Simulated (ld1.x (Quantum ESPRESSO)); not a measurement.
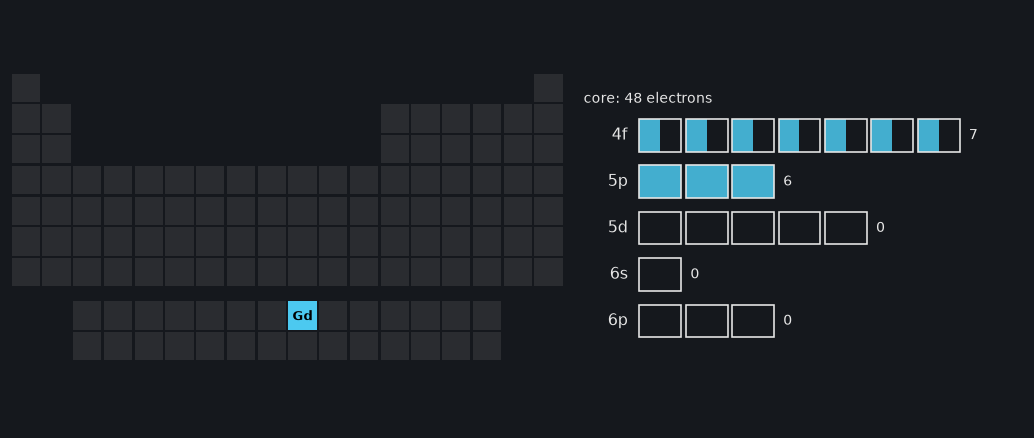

Fig. 1: Left, the place of gadolinium in the periodic table; right, the valence shells of the reference configuration: a box for each of the 2l + 1 orbitals, shaded by the share of the shell that is filled, with the electron count at the right.

## Gd: pseudopotential generation

System: gadolinium (Gd, Z = 64), core [Kr] 4d10 5s2, reference valence 4f7 5p6 5d0 6s0 6p0 (an ion of charge +3), valence charge 16.
Method: PAW potential, PBEsol, scalar-relativistic, made with ld1.x (Quantum ESPRESSO) 7.5.

Input file:
```
 &input
   title='Gd', zed=64., rel=1, dft='PBESOL', iswitch=3,
   config='[Xe] 4f7 5d0 6s0 6p0',
   nld=4, rlderiv=3.75, eminld=-6.0, emaxld=5.0, deld=0.02
 /
 &inputp
   pseudotype=3, lpaw=.true., tm=.true., lloc=-1, rcloc=0.85,
   nlcc=.true., new_core_ps=.true., rcore=0.65,
   which_augfun='PSQ', rmatch_augfun_nc=.true.,
   file_pseudopw='Gd.UPF', file_wfcaegen='ae.wfc', file_wfcncgen='nc.wfc', file_beta='beta', file_chi='chi', file_wfcusgen='us.wfc'
 /
8
6S  1  0   0.00   0.00  2.25  2.85  0.0
6S  1  0   0.00   0.15  2.25  2.85  0.0
5P  2  1   6.00   0.00  1.95  2.30  0.0
6P  3  1   0.00   0.00  1.95  2.30  0.0
5D  3  2   0.00   0.00  2.65  3.45  0.0
5D  3  2   0.00  -1.15  2.65  3.45  0.0
4F  4  3   7.00   0.00  0.65  0.80  0.0
4F  4  3   0.00  -2.00  0.65  0.80  0.0
 &test
   configts(1)='4f7 5p6 5d0 6s0 6p0'
 /
```

Hardware: 1 CPU thread, shared host.

Run as:
```bash
ld1.x < Gd.in > Gd.out
```

Output:
```
     Program LD1 v.7.5
     --------------------------- All-electron run ----------------------------

     Gd
     scalar relativistic calculation

     atomic number is 64.00
     dft =PBESOL   lsd =0 sic =0 latt =0  beta=0.20 tr2=1.0E-14
     Exchange-correlation= PBESOL
                           (   1   4  10   8   0   0   0)
     mesh =1263 r(mesh) = 101.10069 a.u. xmin = -7.00 dx = 0.01250
     1 Ry =  13.60569312 eV, c = 137.03599908

     n l     nl                  e(Ry)          e(Ha)          e(eV)
     1 0     1S 1( 2.00)     -3682.9622     -1841.4811    -50109.2541
     2 0     2S 1( 2.00)      -609.6762      -304.8381     -8295.0679
     2 1     2P 1( 6.00)      -542.7978      -271.3989     -7385.1398
     3 0     3S 1( 2.00)      -136.5745       -68.2873     -1858.1911
     3 1     3P 1( 6.00)      -115.8600       -57.9300     -1576.3561
     4 0     4S 1( 2.00)       -28.9618       -14.4809      -394.0456
     4 1     4P 1( 6.00)       -22.1338       -11.0669      -301.1455
     3 2     3D 1(10.00)       -88.5096       -44.2548     -1204.2349
     5 0     5S 1( 2.00)        -5.4929        -2.7464       -74.7346
     5 1     5P 1( 6.00)        -3.8131        -1.9066       -51.8804
     4 2     4D 1(10.00)       -12.6915        -6.3458      -172.6768
     4 3     4F 1( 7.00)        -2.4802        -1.2401       -33.7451
     5 2     5D 1( 0.00)        -1.8113        -0.9056       -24.6438
     6 0     6S 1( 0.00)        -1.6421        -0.8210       -22.3416
     6 1     6P 1( 0.00)        -1.2475        -0.6238       -16.9737

     final scf error:  3.2E-15 reached in  24 iterations

     Etot =  -22531.724731 Ry,  -11265.862365 Ha, -306559.732219 eV

     Ekin =   24195.069195 Ry,   12097.534597 Ha,  329190.686551 eV
     Encl =  -54860.436314 Ry,  -27430.218157 Ha, -746414.261082 eV
     Eh   =    8621.697446 Ry,    4310.848723 Ha,  117304.169648 eV
     Exc  =    -488.055057 Ry,    -244.027529 Ha,   -6640.327335 eV

     normalization and overlap integrals

     s(1S/1S) =  1.000000  <r> =   0.0219  <r2> =    0.0007  r(max) =   0.0140
     s(2S/2S) =  1.000000  <r> =   0.0933  <r2> =    0.0103  r(max) =   0.0794
     s(2P/2P) =  1.000000  <r> =   0.0824  <r2> =    0.0083  r(max) =   0.0642
     s(3S/3S) =  1.000000  <r> =   0.2445  <r2> =    0.0683  r(max) =   0.2239
     s(3P/3P) =  1.000000  <r> =   0.2431  <r2> =    0.0685  r(max) =   0.2212
     s(4S/4S) =  1.000000  <r> =   0.5530  <r2> =    0.3451  r(max) =   0.5174
     s(4P/4P) =  1.000000  <r> =   0.5854  <r2> =    0.3897  r(max) =   0.5372
     s(3D/3D) =  1.000000  <r> =   0.2212  <r2> =    0.0575  r(max) =   0.1811
     s(5S/5S) =  1.000000  <r> =   1.3227  <r2> =    1.9636  r(max) =   1.1956
     s(5P/5P) =  1.000000  <r> =   1.5270  <r2> =    2.6322  r(max) =   1.3547
     s(4D/4D) =  1.000000  <r> =   0.6362  <r2> =    0.4696  r(max) =   0.5577
     s(4F/4F) =  1.000000  <r> =   0.8511  <r2> =    0.9355  r(max) =   0.5647
     s(5D/5D) =  1.000000  <r> =   2.1499  <r2> =    5.3050  r(max) =   1.8060
     s(6S/6S) =  1.000000  <r> =   3.1044  <r2> =   10.7256  r(max) =   2.8680
     s(6P/6P) =  1.000000  <r> =   3.6704  <r2> =   15.0194  r(max) =   3.4165

     ------------------------ End of All-electron run ------------------------

     --------------------- Generating PAW atomic setup --------------------

      Generating local potential from pseudized AE potential:
      Matching radius rcloc =   0.8500

      Local pseudo, rcloc= 0.853 Estimated cut-off energy=    33.39 Ry

      Computing core charge for nlcc:

       r > 0.66 : true rho core
      Core charge pseudized with two Bessel functions
      Integrated core pseudo-charge :  27.92
      Wfc-us  6S rcutus= 2.832  Estimated cut-off energy=     5.49 Ry
      Wfc-us  6S rcutus= 2.832  Estimated cut-off energy=     8.36 Ry
      Wfc-us  5P rcutus= 2.319  Estimated cut-off energy=    15.87 Ry
      Wfc-us  6P rcutus= 2.319  Estimated cut-off energy=    29.48 Ry
      Wfc-us  5D rcutus= 3.459  Estimated cut-off energy=    10.16 Ry
      Wfc-us  5D rcutus= 3.459  Estimated cut-off energy=    17.48 Ry
      Wfc-us  4F rcutus= 0.791  Estimated cut-off energy=   247.57 Ry
      Wfc-us  4F rcutus= 0.791  Estimated cut-off energy=   249.24 Ry

     Required augmentation: PSQ   radius:    3.450000
      Problem with multipole  6  2:  6  2 l3=  4     -0.0000201

     Q pseudized with Bessel functions
     Expected ecutrho=    1429.8937 due to l1=  3   l2=  3

 %%%%%%%%%%%%%%%%%%%%%%%%%%%%%%%%%%%%%%%%%%%%%%%%%%%%%%%%%%%%%%%%%%%%%%%%%%%%%%
     Error in routine new_paw_hamiltonian (1):
     negative rho
 %%%%%%%%%%%%%%%%%%%%%%%%%%%%%%%%%%%%%%%%%%%%%%%%%%%%%%%%%%%%%%%%%%%%%%%%%%%%%%

     stopping ...
```

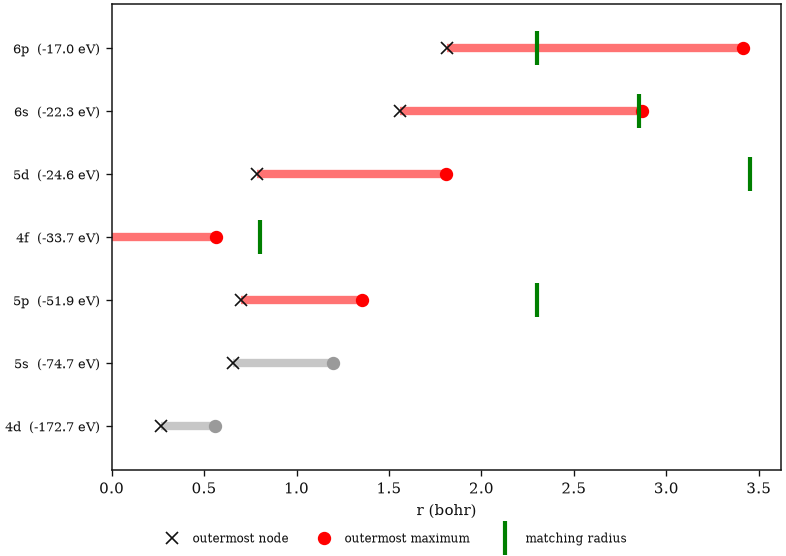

Fig. 2: Outer shells of the all-electron reference atom: each bar runs from the outermost node (or the nucleus) to the outermost maximum of u(r); the tick is the radius chosen for the pseudo-wave. Shells without a tick have no pseudo-wave of their own. Levels, nodes and maxima are from ld1.x, scalar-relativistic.

- Radii against the shells: 5p: 2.30 bohr, outside the maximum; 4f: 0.80 bohr, outside the maximum; 5d: 3.45 bohr, outside the maximum; 6s: 2.85 bohr, between node and maximum; 6p: 2.30 bohr, between node and maximum.

What the run reported:

```tsv
quantity	value
outcome	ended with an error
```

Diagnosis:

The generator stopped with the message “new_paw_hamiltonian: negative rho”. In words: the spherical valence density built from the smooth waves and the augmentation charge turned negative at some radius.

The calculation behind this lasted 0.16 s of wall time on one thread (processor not recorded).
